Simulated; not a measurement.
## MoS2 monolayer (2H): vibrational entropy S against temperature, fitted and tested on a withheld row

System: MoS2 monolayer (2H), 1 Mo and 2 S in the cell. Cell as run: a = 3.141, b = 3.141, c = 30.000 Å, angles 90.0, 90.0, 120.0°, 3 atoms. From the study “MoS2 monolayer (2H): phonons and vibrational spectra”.

Method: DFT PBEsol, scalar-relativistic, plane waves, PAW; PAW set soft_1. Settings shared by all rows: cutoff 420 eV, 12×12×1 k-mesh, 6×6×1 q-mesh, fixed occupations, PAW set soft 1. Values taken over the cell's volume include its vacuum. The program's warnings: phonon interpolation lacks quadrupole term. Without the field, the optical modes at Γ span 286 to 472 cm⁻¹. In a sheet or slab the interpolated bending branch near Γ is rough, since the rotational sum rule isn't imposed. The starting cell was built on a prototype and not taken from a measurement. These are harmonic frequencies at zero temperature: anharmonic shifts, linewidths and thermal expansion are left out.

Harmonic thermodynamic functions per atom, from the density of states. Interpolated from a 6×6×1 q mesh.

Computed values, one withheld:

```csv
temperature (K),vibrational entropy S (J/mol-atom/K)
0,0.00
100,4.73
200,13.50
300,21.26
400,?
500,32.63
600,36.93
700,40.62
800,43.85
900,46.72
1000,49.30
```

Q: What vibrational entropy S should the row at temperature = 400 K hold? Fit a suitable law to the other rows.

**Law.** At high temperature the harmonic entropy is S = 3R [ln(T/θ₀) + 1] + b/T², with kθ₀ the geometric mean of ħω, so S − 3R ln T is a straight line in 1/T² (3R = 24.943 J/(mol K), T in K). Only rows from 300 K up are used. In symbols, S − 3R ln T = c0 + c1 (10⁴/T²), with vibrational entropy S in J/mol-atom/K.

**Fit.** Least squares on 7 rows: the means are 0.0338953 for 10⁴/T² and -122.522 for S − 3R ln T; the sums about the means are Sxx = 0.00758787 and Sxy = 0.149181. So c1 = Sxy/Sxx = 19.6605 and c0 = -122.522 − c1 × 0.0338953 = -123.189.

```csv
temperature (K),10⁴/T²,S − 3R ln T,computed,fit,computed − fit
300,0.11111,-121.0117,21.26,21.267,-0.007
500,0.04,-122.3835,32.63,32.611,0.019
600,0.027778,-122.6312,36.93,36.918,0.012
700,0.020408,-122.7862,40.62,40.618,0.002
800,0.015625,-122.8869,43.85,43.855,-0.005
900,0.012346,-122.9549,46.72,46.729,-0.009
1000,0.01,-123.0029,49.30,49.311,-0.011
```

The intercept is 3R (1 − ln θ₀), so θ₀ = exp(1 − c0/3R) = 379 K, or 264 cm⁻¹.

**Prediction.** At temperature = 400 K, 10⁴/T² = 0.0625, the fit gives S − 3R ln T = -121.9602, so the law predicts 27.487 J/mol-atom/K. The computed value is 27.51 J/mol-atom/K, 0.023 above the prediction (0.1 % of it). The row lies between fitted rows, so this is an interpolation.

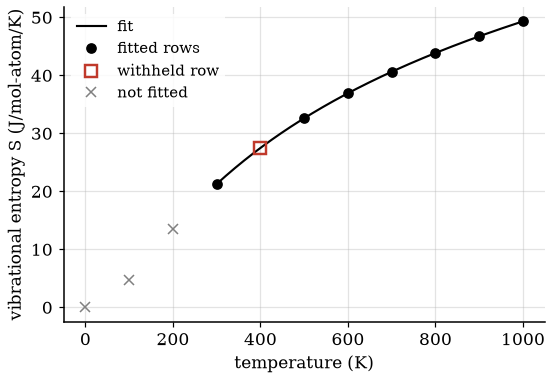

The rows, the fitted law and the withheld row.

Run time: 6.5 min on 8 threads of Arm Neoverse N1, shared host (DFPT phonons, PBEsol, MoS2, 3 atoms, k-mesh 12×12×1, cutoff 420 eV, q-mesh 6×6×1).

[Logs are printed without paths, hosts, clocks, repeated set-up lines and the standing remarks that a program may print on its own settings, such as how far it seeks lower states.]

[Hosts, paths, dates, database ids (printed as entryN), source tags and the programs' standing remarks are cut or masked in the printed files.]
